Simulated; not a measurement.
# Simulated STM of W(100)-p(2x2)-K surface alloy

What would an STM show on W(100)-p(2x2)-K surface alloy at several biases?

Method: plane-wave DFT, PBE, built-in PAW, in the first sound run; inputs show where later runs differ.

### Step 1. The structure

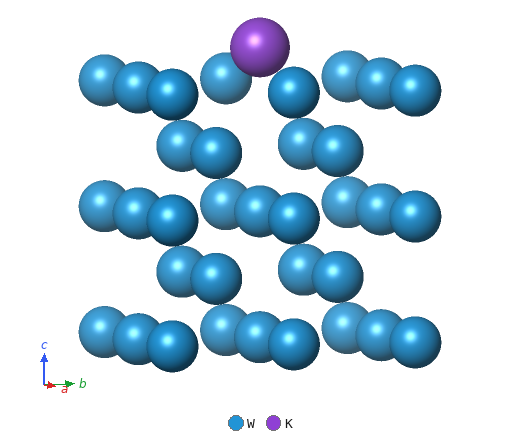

The cell as given, from the side, with the c axis up (tungsten blue, potassium purple). Some periodic images of atoms are drawn too.

The cell holds 20 atoms: 19 W and 1 K. Cell: a = 6.320 Å, b = 6.320 Å, c = 24.276 Å, α = 90.0°, β = 90.0°, γ = 90.0°. Vacuum lies along c.

### Step 2. Relaxation

The structure is relaxed first, because levels and dipoles at a surface follow the positions of the outer atoms.

File input.yaml:

```yaml
crystal:
  lattice:
    - [6.32, 0.0, 0.0]
    - [0.0, 6.32, 0.0]
    - [0.0, 0.0, 24.276]
  atoms:
    - { symbol: W, position: [0.0, 0.0, 0.350140056] }
    - { symbol: W, position: [0.0, 0.5, 0.350140056] }
    - { symbol: W, position: [0.5, 0.0, 0.350140056] }
    - { symbol: W, position: [0.5, 0.5, 0.350140056] }
    - { symbol: W, position: [0.25, 0.25, 0.4152249135] }
    - { symbol: W, position: [0.25, 0.75, 0.4152249135] }
    - { symbol: W, position: [0.75, 0.25, 0.4152249135] }
    - { symbol: W, position: [0.75, 0.75, 0.4152249135] }
    - { symbol: W, position: [0.0, 0.0, 0.480309771] }
    - { symbol: W, position: [0.0, 0.5, 0.480309771] }
    - { symbol: W, position: [0.5, 0.0, 0.480309771] }
    - { symbol: W, position: [0.5, 0.5, 0.480309771] }
    - { symbol: W, position: [0.25, 0.25, 0.5453946284] }
    - { symbol: W, position: [0.25, 0.75, 0.5453946284] }
    - { symbol: W, position: [0.75, 0.25, 0.5453946284] }
    - { symbol: W, position: [0.75, 0.75, 0.5453946284] }
    - { symbol: W, position: [0.0, 0.0, 0.6104794859] }
    - { symbol: W, position: [0.0, 0.5, 0.6104794859] }
    - { symbol: W, position: [0.5, 0.0, 0.6104794859] }
    - { symbol: K, position: [0.5, 0.5, 0.649859944] }
kpoints:
  mp_grid: { grid: [5, 5, 1] }
hamiltonian:
  xc: pbe
scf:
  occupations: { method: fermi_dirac, width: 0.1 }
  convergence: { dr2_threshold: 1.0e-08 }
efield:
  axis: 3
  dipole_correction: true
  ramp_position: 0.97
  ramp_width: 0.06
relax:
  f_tol: 0.015
  max_steps: 90
  constraints: [{ sites: [0, 1, 2, 3, 4, 5, 6, 7] }]
output:
  write_potential: true
  write_density: true
  volumetric_format: npy
```

On the command line:

```
$ dft run input.yaml --threads 8 --pin off --max-ram 12288MiB --backend cpu --events-out ev --progress --plain --runs-dir out
```

Numbers of over 12 decimals in the logs are rounded to 6 here.

Log:

```text
Engine: dft, x86_64-unknown-linux-gnu
Pseudopotentials: kind: paw
Pseudopotential: W, paw, valence charge 14, recommended cutoff 420 eV (normal), W.paw
Pseudopotential: K, paw, valence charge 9, recommended cutoff 420 eV (normal), K.paw
Functional definition: PBE
  parameter kappa = 0.804
  parameter beta = 0.066725
  exchange = pbe_x(kappa = kappa, mu = beta*pi^2/3)
  correlation = pbe_c(beta = beta)
Crystal: 20 atoms, lattice volume = 969.642 Å³
Basis set: ecut = 420 eV, 19021 PW (Γ), exchange–correlation on 90×90×360 points (8 copies of the dense FFT grid, shifted against one another)
Bands: 165, of which v1, the nominal top of the filled ones, is band 138 counted from 1 (137 counted from 0)
Symmetry: 8 space group operations
Space group: P4mm (ITA 99), of the structure as read, at distance tolerance 9.9e-5 Å
k-points: 6 of 25
Non-local potential: W, projectors of the file, l = 0: 3, l = 1: 2, l = 2: 2, l = 3: 1
Non-local potential: K, projectors of the file, l = 0: 3, l = 1: 2, l = 2: 2
PAW form: soft (Blöchl's): semilocal exchange-correlation on the pseudo side does not see the compensation charge
PAW one-centre angular grid: W, 590 points (default); XC on 64 Gauss nodes
PAW one-centre angular grid: K, 110 points (default); XC on 64 Gauss nodes
Initial density: superposition of atomic densities (neutral atoms: chi_scale 0, normalization atom), corrected by the library's trained network
Initial wavefunctions: pseudopotential atomic-orbital guess
Functional: x = pbe(κ = 0.804, μ = 0.219515), c = pbe(β = 0.066725)
SCF iter   1: F=—  HF=-198829.680354 eV  |F-HF|=—  |Δ(HF+E_count)|=         —  Δρ=5.24e-3  dr2=9.18e-1  ethr=1.77e-3  p=0.251 e·Å  D=4.69e-2 V/Å  ΔV_dip=-1.14 eV  dr2_dipole=1.38e-2  V_vac-E_F(+/−)=3.28/4.42 eV  ⟨swp⟩=10.3  Hψ=5147  notcnv=0
efield: sawtooth ramp at fractional position 0.9700 (set: `efield.ramp_position`, or a place that a band, a saddle search or an elastic batch's reference lends), width 0.0600; the density the first Hamiltonian is built on has a dipole p = 0.251 e·Å; the dipole correction subtracts the counter field D = 4.69e-2 V/Å, which shifts the + side's vacuum level by -1.14 eV against the − side's; the planar-averaged density in the ramp window peaks in size at 1.8e-5 e/Å³
preconditioner: auto → LDOS  [metal: Δε(μ)=0.012 eV  Ē_g=4.696 eV  σ=0.100 eV  W_gap=0.03  n_scr=156 (ndim 8)  ℏωp=13.1 eV  f_vac=0.571  D(μ)=24.28/eV (n_scr^D=148)  β→1.0]
SCF iter   2: F=—  HF=-198829.607599 eV  |F-HF|=—  |Δ(HF+E_count)|=   7.28e-2  Δρ=2.60e-3  dr2=2.80e-1  ethr=3.34e-4  p=0.201 e·Å  D=3.75e-2 V/Å  ΔV_dip=-0.91 eV  dr2_dipole=2.85e-2  V_vac-E_F(+/−)=3.34/4.25 eV  ⟨swp⟩=3.3  Hψ=1675  notcnv=0
SCF iter   3: F=—  HF=-198829.589564 eV  |F-HF|=—  |Δ(HF+E_count)|=   1.80e-2  Δρ=6.59e-4  dr2=1.91e-2  ethr=1.02e-4  p=0.203 e·Å  D=3.79e-2 V/Å  ΔV_dip=-0.92 eV  dr2_dipole=5.71e-3  V_vac-E_F(+/−)=3.35/4.27 eV  ⟨swp⟩=2.0  Hψ=1441  notcnv=0
SCF iter   4: F=—  HF=-198829.588742 eV  |F-HF|=—  |Δ(HF+E_count)|=   8.22e-4  Δρ=3.01e-4  dr2=2.23e-3  ethr=6.94e-6  p=0.191 e·Å  D=3.56e-2 V/Å  ΔV_dip=-0.86 eV  dr2_dipole=1.24e-5  V_vac-E_F(+/−)=3.37/4.23 eV  ⟨swp⟩=2.2  Hψ=1465  notcnv=0
SCF iter   5: F=—  HF=-198829.588521 eV  |F-HF|=—  |Δ(HF+E_count)|=   2.21e-4  Δρ=7.15e-5  dr2=1.32e-4  ethr=8.10e-7  p=0.188 e·Å  D=3.51e-2 V/Å  ΔV_dip=-0.85 eV  dr2_dipole=1.24e-6  V_vac-E_F(+/−)=3.37/4.23 eV  ⟨swp⟩=2.3  Hψ=1375  notcnv=0
SCF iter   6: F=—  HF=-198829.588549 eV  |F-HF|=—  |Δ(HF+E_count)|=   2.86e-5  Δρ=3.90e-5  dr2=3.70e-5  ethr=4.81e-8  p=0.187 e·Å  D=3.49e-2 V/Å  ΔV_dip=-0.85 eV  dr2_dipole=1.09e-6  V_vac-E_F(+/−)=3.38/4.22 eV  ⟨swp⟩=3.0  Hψ=1733  notcnv=0
SCF iter   7: F=—  HF=-198829.588517 eV  |F-HF|=—  |Δ(HF+E_count)|=   3.28e-5  Δρ=1.58e-5  dr2=9.36e-6  ethr=1.35e-8  p=0.186 e·Å  D=3.46e-2 V/Å  ΔV_dip=-0.84 eV  dr2_dipole=2.01e-8  V_vac-E_F(+/−)=3.38/4.22 eV  ⟨swp⟩=2.0  Hψ=1330  notcnv=0
SCF iter   8: F=—  HF=-198829.588838 eV  |F-HF|=—  |Δ(HF+E_count)|=   3.22e-4  Δρ=4.30e-6  dr2=7.25e-7  ethr=3.40e-9  p=0.185 e·Å  D=3.45e-2 V/Å  ΔV_dip=-0.84 eV  dr2_dipole=2.49e-8  V_vac-E_F(+/−)=3.38/4.22 eV  ⟨swp⟩=2.0  Hψ=1346  notcnv=0
SCF iter   9: F=—  HF=-198829.588838 eV  |F-HF|=—  |Δ(HF+E_count)|=   7.04e-8  Δρ=1.44e-6  dr2=5.70e-8  ethr=2.64e-10  p=0.185 e·Å  D=3.45e-2 V/Å  ΔV_dip=-0.84 eV  dr2_dipole=6.61e-10  V_vac-E_F(+/−)=3.38/4.22 eV  ⟨swp⟩=2.5  Hψ=1576  notcnv=0
SCF iter  10: F=—  HF=-198829.588838 eV  |F-HF|=—  |Δ(HF+E_count)|=   4.14e-8  Δρ=5.98e-7  dr2=1.13e-8  ethr=3.64e-12  p=0.185 e·Å  D=3.45e-2 V/Å  ΔV_dip=-0.84 eV  dr2_dipole=1.56e-9  V_vac-E_F(+/−)=3.38/4.22 eV  ⟨swp⟩=11.5  Hψ=7506  notcnv=0
SCF iter  11: F=-198829.588838 eV  HF=-198829.588838 eV  |F-HF|=9.31e-10  |Δ(HF+E_count)|=   4.74e-9  Δρ=2.75e-7  dr2=2.12e-9  ethr=3.64e-12  p=0.185 e·Å  D=3.45e-2 V/Å  ΔV_dip=-0.84 eV  dr2_dipole=4.40e-12  V_vac-E_F(+/−)=3.38/4.22 eV  ⟨swp⟩=10.2  Hψ=6555  notcnv=0
SCF 1 converged in 11 iterations: F = -198829.588838 eV  dr2 = 2.12e-9
  greatest PAW one-centre occupation: 1.000 electrons in one spin orbital (limit 2), on the W atom at site 18 (counted from 0), in its partial waves of l = 0
relax step   1: F+E_penalty+E_count = -198829.58883848 eV  Δ(F+E_penalty+E_count) = +0.000e0 eV  max|allowed force component| = 2.795e0 eV/Å  Δτ_max = 0.0000 Å  (11 SCF iters, accepted)
Initial density: handed on by an earlier stage of this run
Initial wavefunctions: those handed on with the density
iter 1 solved again at ethr=1.11e-3 eV; its pass at ethr=3.10e-3 eV (dr2=3.05e0 eV) is discarded
SCF iter   1: F=—  HF=-198830.520067 eV  |F-HF|=—  |Δ(HF+E_count)|=         —  Δρ=8.56e-3  dr2=3.56e0  ethr=1.11e-3  p=0.185 e·Å  D=3.45e-2 V/Å  ΔV_dip=-0.84 eV  dr2_dipole=6.94e-1  V_vac-E_F(+/−)=3.38/4.22 eV  ⟨swp⟩=1.0  Hψ=3562  notcnv=0
efield: sawtooth ramp at fractional position 0.9700 (set: `efield.ramp_position`, or a place that a band, a saddle search or an elastic batch's reference lends), width 0.0600; the density the first Hamiltonian is built on has a dipole p = 0.185 e·Å; the dipole correction subtracts the counter field D = 3.45e-2 V/Å, which shifts the + side's vacuum level by -0.84 eV against the − side's; the planar-averaged density in the ramp window peaks in size at 1.6e-6 e/Å³
preconditioner: auto → LDOS  [metal: Δε(μ)=0.016 eV  Ē_g=4.792 eV  σ=0.100 eV  W_gap=0.04  n_scr=156 (ndim 8)  ℏωp=13.1 eV  f_vac=0.574  D(μ)=22.56/eV (n_scr^D=122)  β→1.0]
[...]
SCF iter   1: F=—  HF=-198830.695292 eV  |F-HF|=—  |Δ(HF+E_count)|=         —  Δρ=1.78e-4  dr2=6.64e-4  ethr=7.71e-7  p=0.337 e·Å  D=6.29e-2 V/Å  ΔV_dip=-1.53 eV  dr2_dipole=9.41e-6  V_vac-E_F(+/−)=2.69/4.22 eV  ⟨swp⟩=2.8  Hψ=1643  notcnv=0
efield: sawtooth ramp at fractional position 0.9700 (set: `efield.ramp_position`, or a place that a band, a saddle search or an elastic batch's reference lends), width 0.0600; the density the first Hamiltonian is built on has a dipole p = 0.337 e·Å; the dipole correction subtracts the counter field D = 6.29e-2 V/Å, which shifts the + side's vacuum level by -1.53 eV against the − side's; the planar-averaged density in the ramp window peaks in size at 1.4e-6 e/Å³
preconditioner: auto → LDOS  [metal: Δε(μ)=0.009 eV  Ē_g=4.788 eV  σ=0.100 eV  W_gap=0.02  n_scr=156 (ndim 8)  ℏωp=13.1 eV  f_vac=0.565  D(μ)=23.47/eV (n_scr^D=140)  β→1.0]
SCF iter   2: F=—  HF=-198830.695244 eV  |F-HF|=—  |Δ(HF+E_count)|=   4.76e-5  Δρ=5.75e-5  dr2=1.07e-4  ethr=2.41e-7  p=0.337 e·Å  D=6.28e-2 V/Å  ΔV_dip=-1.53 eV  dr2_dipole=2.00e-6  V_vac-E_F(+/−)=2.69/4.22 eV  ⟨swp⟩=2.0  Hψ=1503  notcnv=0
SCF iter   3: F=—  HF=-198830.695227 eV  |F-HF|=—  |Δ(HF+E_count)|=   1.70e-5  Δρ=2.51e-5  dr2=2.63e-5  ethr=3.90e-8  p=0.337 e·Å  D=6.29e-2 V/Å  ΔV_dip=-1.53 eV  dr2_dipole=7.75e-7  V_vac-E_F(+/−)=2.69/4.22 eV  ⟨swp⟩=3.8  Hψ=2154  notcnv=0
SCF iter   4: F=—  HF=-198830.695217 eV  |F-HF|=—  |Δ(HF+E_count)|=   1.04e-5  Δρ=7.92e-6  dr2=2.30e-6  ethr=9.55e-9  p=0.337 e·Å  D=6.28e-2 V/Å  ΔV_dip=-1.53 eV  dr2_dipole=1.38e-7  V_vac-E_F(+/−)=2.69/4.22 eV  ⟨swp⟩=2.0  Hψ=1343  notcnv=0
SCF iter   5: F=—  HF=-198830.695530 eV  |F-HF|=—  |Δ(HF+E_count)|=   3.13e-4  Δρ=2.29e-6  dr2=2.05e-7  ethr=8.36e-10  p=0.337 e·Å  D=6.28e-2 V/Å  ΔV_dip=-1.53 eV  dr2_dipole=1.87e-8  V_vac-E_F(+/−)=2.69/4.22 eV  ⟨swp⟩=2.0  Hψ=1373  notcnv=0
SCF iter   6: F=—  HF=-198830.695530 eV  |F-HF|=—  |Δ(HF+E_count)|=   2.28e-8  Δρ=7.57e-7  dr2=1.21e-8  ethr=7.46e-11  p=0.337 e·Å  D=6.28e-2 V/Å  ΔV_dip=-1.53 eV  dr2_dipole=3.09e-10  V_vac-E_F(+/−)=2.69/4.22 eV  ⟨swp⟩=2.0  Hψ=1383  notcnv=0
SCF iter   7: F=-198830.695530 eV  HF=-198830.695530 eV  |F-HF|=6.69e-10  |Δ(HF+E_count)|=   1.80e-9  Δρ=2.49e-7  dr2=1.02e-9  ethr=3.64e-12  p=0.337 e·Å  D=6.28e-2 V/Å  ΔV_dip=-1.53 eV  dr2_dipole=1.28e-11  V_vac-E_F(+/−)=2.69/4.22 eV  ⟨swp⟩=10.5  Hψ=7079  notcnv=0
SCF 7 converged in 7 iterations: F = -198830.695530 eV  dr2 = 1.02e-9
relax step   7: F+E_penalty+E_count = -198830.69552980 eV  Δ(F+E_penalty+E_count) = -3.864e-4 eV  max|allowed force component| = 6.459e-3 eV/Å  Δτ_max = 0.0030 Å  (7 SCF iters, accepted)
NSCF: frozen V_eff on 6 k-points
the band table was solved once a step of the walk had ended and its energy, with any forces and stress, was formed, with the checks that follow a solve (4028 applications of the Hamiltonian). They found nothing against the state; the energy, forces and stress were not computed again (output.eigenvalues in the input reference)
WARN: The output density's exchange-correlation potential varies sharply where the density is thin. Do not read a vacuum level from v_tot or v_xc, or from such a field of the output density. On a cell that repeats whose density bears no net charge and no dipole along the vacuum's axis use v_es (v_loc + v_h of the components); under efield.dipole_correction with no amplitude use v_es + v_field, which holds any externa [...]
SCF converged after 7 iterations
Free energy (F): -198830.695530 eV
Harris-Foulkes:  -198830.695530 eV  (|F-HF|=6.69e-10)
Internal energy: -198829.948714 eV  (E = F + TS)
E sigma→0 (E₀):  -198830.322122 eV
Entropy (-TS):   -0.746816 eV (-37.341 meV/atom)
Fermi energy:    4.933878 eV
Dipole field:    D = 0.062843 V/Å  (p = 0.336747 e·Å, saw-weighted, corrected)
Work function:   Φ+ = 2.6946 eV   Φ− = 4.2202 eV
Levels:          The Fermi level and band energies are counted from a zero that moves with the ramp; work functions are not
--- Per-component energies (eV) ---
  E_band       = -6262.077431
  E_kinetic    = 8758.623676
  E_local      = -324467.764253  (includes V_loc(G=0)·N_el)
  E_nonlocal   = 43.199633
  E_hartree    = 158231.491825
  E_xc         = -5177.823956
  E_vxc        = -4663.462855  (∫ρ·V_xc dr)
  E_paw        = -163470.634620  (= ΣΔE_a)
  E_vpaw       = -2404.101009  (= ΣTr[D̂ρ^β])
  E_aug_tail   = -0.001115  (compensation charges beyond the density's cutoff)
  E_efield     = 0.010581  (sawtooth field / dipole correction)
  E_vefield    = 8.441403  (∫n·V_field dr)
  E_ewald      = 127252.949516
  E_smearing   = -0.746816  (= −TS)
  E_closure    = 0.000000  (closes the sum)
  Σ components = -198830.695530   (vs F -198830.695530, Δ=0.00e0)
--- Forces (eV/Å), atoms counted from 1 ---
  atom   1  W      0.00000000     0.00000000     1.49615045
  atom   2  W      0.00000000     0.00000000     1.22315642
  atom   3  W      0.00000000    -0.00000000     1.22315642
  atom   4  W      0.00000000     0.00000000     1.25871344
  atom   5  W      0.04264808     0.04264808    -1.29760086
  atom   6  W      0.04264808    -0.04264808    -1.29760086
  atom   7  W     -0.04264808     0.04264808    -1.29760086
  atom   8  W     -0.04264808    -0.04264808    -1.29760086
  atom   9  W      0.00000000     0.00000000     0.00645399
  atom  10  W      0.00000000    -0.00000000     0.00193848
  atom  11  W     -0.00000000     0.00000000     0.00193848
  atom  12  W      0.00000000     0.00000000     0.00137973
  atom  13  W      0.00091504     0.00091504    -0.00529739
  atom  14  W      0.00091504    -0.00091504    -0.00529739
  atom  15  W     -0.00091504     0.00091504    -0.00529739
  atom  16  W     -0.00091504    -0.00091504    -0.00529739
  atom  17  W      0.00000000    -0.00000000     0.00645872
  atom  18  W     -0.00000000     0.00000000    -0.00409988
  atom  19  W     -0.00000000    -0.00000000    -0.00409988
  atom  20  K      0.00000000    -0.00000000     0.00045233
  max |Σ_I F_I| component: 5.71e-6 eV/Å
--- Band table (eV; the first three rows and the last of 6) ---
  k-point 0: bands = [... 134 lower, 4.8196, 4.8196, 4.9877, 5.0227, 5.1529, 5.1529, 5.1885, 5.7970, ... 23 higher]
  k-point 1: bands = [... 134 lower, 4.7751, 4.8315, 4.9445, 4.9810, 5.1701, 5.2649, 5.4349, 5.5761, ... 23 higher]
  k-point 2: bands = [... 134 lower, 4.6937, 4.7809, 4.9360, 4.9565, 5.2613, 5.3584, 5.3990, 5.5740, ... 23 higher]
  k-point 5: bands = [... 134 lower, 4.6389, 4.6900, 4.7431, 4.7793, 4.8358, 4.9269, 4.9753, 5.0032, ... 23 higher]
--- Relaxed structure (7 steps of the walk, 7 accepted, 0 SCFs on fresh bases) ---
  F+E_penalty+E_count = -198830.69552980 eV   max|allowed force component| = 6.459e-3 eV/Å
  atoms:
    - { symbol: W, position: [0.0, 0.0, 0.350140] }
    - { symbol: W, position: [0.0, 0.500000, 0.350140] }
    - { symbol: W, position: [0.500000, 0.0, 0.350140] }
    - { symbol: W, position: [0.500000, 0.500000, 0.350140] }
    - { symbol: W, position: [0.250000, 0.250000, 0.415225] }
    - { symbol: W, position: [0.250000, 0.75, 0.415225] }
    - { symbol: W, position: [0.75, 0.250000, 0.415225] }
    - { symbol: W, position: [0.75, 0.75, 0.415225] }
    - { symbol: W, position: [1.3398607969391787e-18, 0, 0.482105] }
    - { symbol: W, position: [-2.828533161200255e-19, 0.500000, 0.479931] }
    - { symbol: W, position: [0.500000, 0, 0.479931] }
    - { symbol: W, position: [0.500000, 0.500000, 0.480704] }
    - { symbol: W, position: [0.251572, 0.251572, 0.547983] }
    - { symbol: W, position: [0.251572, 0.748428, 0.547983] }
    - { symbol: W, position: [0.748428, 0.251572, 0.547983] }
    - { symbol: W, position: [0.748428, 0.748428, 0.547983] }
    - { symbol: W, position: [-2.494930214612744e-18, 0, 0.607136] }
    - { symbol: W, position: [-4.773134814516048e-18, 0.500000, 0.604084] }
    - { symbol: W, position: [0.500000, 0, 0.604084] }
    - { symbol: K, position: [0.500000, 0.500000, 0.677938] }
```

The job ended after 98 s (8 threads of AMD EPYC 7B13 (Zen 3), shared host; peak memory 4.4 GiB).

Relaxation path:

| step | energy less that of the first step (eV) | largest force component (eV/Å) |
| --- | --- | --- |
| 1 | 0.0000 | 2.7948 |
| 2 | -0.7358 | 1.1779 |
| 3 | -0.9970 | 0.6301 |
| 4 | -1.0833 | 0.2679 |
| 5 | -1.1048 | 0.0537 |
| 6 | -1.1063 | 0.0386 |
| 7 | -1.1067 | 0.0065 |

Forces are held to the 8 operations that the run works with; a distortion that breaks them can't arise in this run.

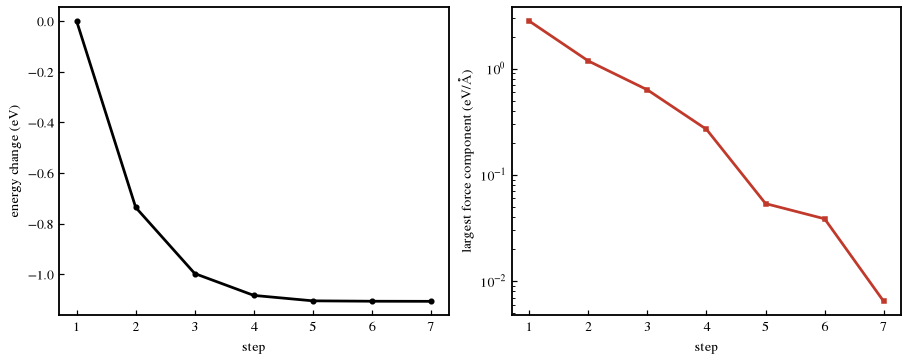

Energy and largest force along the relaxation.

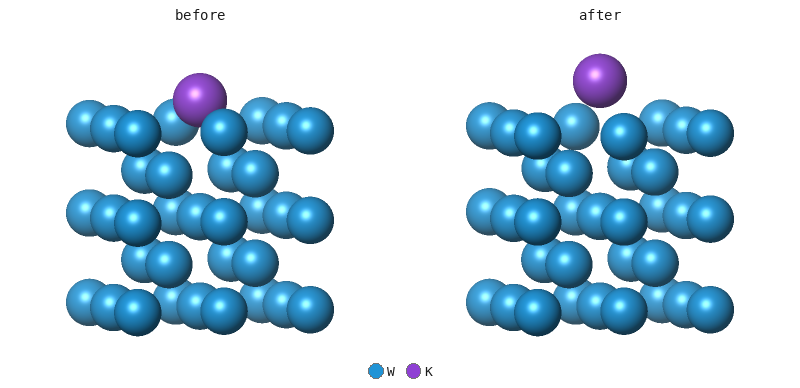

Before and after, at one scale.

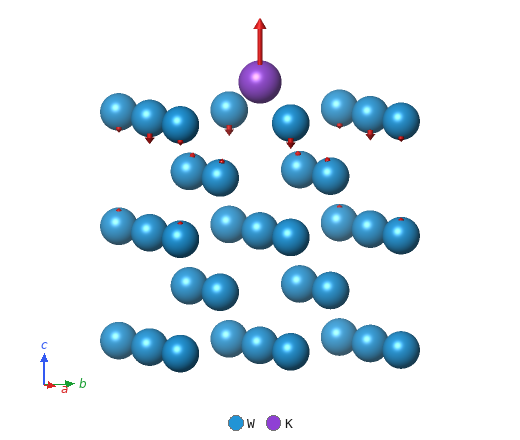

Displacements in the relaxation, exaggerated; the longest in the cell stands for 0.68 Å. Some periodic images of atoms are drawn too.

The atoms that moved most (Å):

| atom | dx | dy | dz | length |
| --- | --- | --- | --- | --- |
| K20 | 0.000 | 0.000 | 0.682 | 0.682 |
| W18 | 0.000 | 0.000 | -0.155 | 0.155 |
| W19 | 0.000 | 0.000 | -0.155 | 0.155 |
| W17 | 0.000 | 0.000 | -0.081 | 0.081 |
| W16 | -0.010 | -0.010 | 0.063 | 0.064 |
| W15 | -0.010 | 0.010 | 0.063 | 0.064 |
| W14 | 0.010 | -0.010 | 0.063 | 0.064 |
| W13 | 0.010 | 0.010 | 0.063 | 0.064 |

This step gave:

* energy at zero smearing: -198830.3221 eV
* work function, upper face: 2.695 eV
* work function, lower face: 4.220 eV
* dipole along the normal: 0.3367 e·Å
* step between the vacuum levels: -1.526 eV

The relaxation took 7 steps and lowered the energy by 1.1 eV; the largest force on the free atoms ends at 0.0065 eV/Å.

The work function of the upper face is 2.69 eV.

[end of part 1 of 3]

[Logs are printed without paths, hosts, clocks, repeated set-up lines and the standing remarks that a program may print on its own settings, such as how far it seeks lower states.]

[Hosts, paths, dates, database ids (printed as entryN), source tags and the programs' standing remarks are cut or masked in the printed files.]
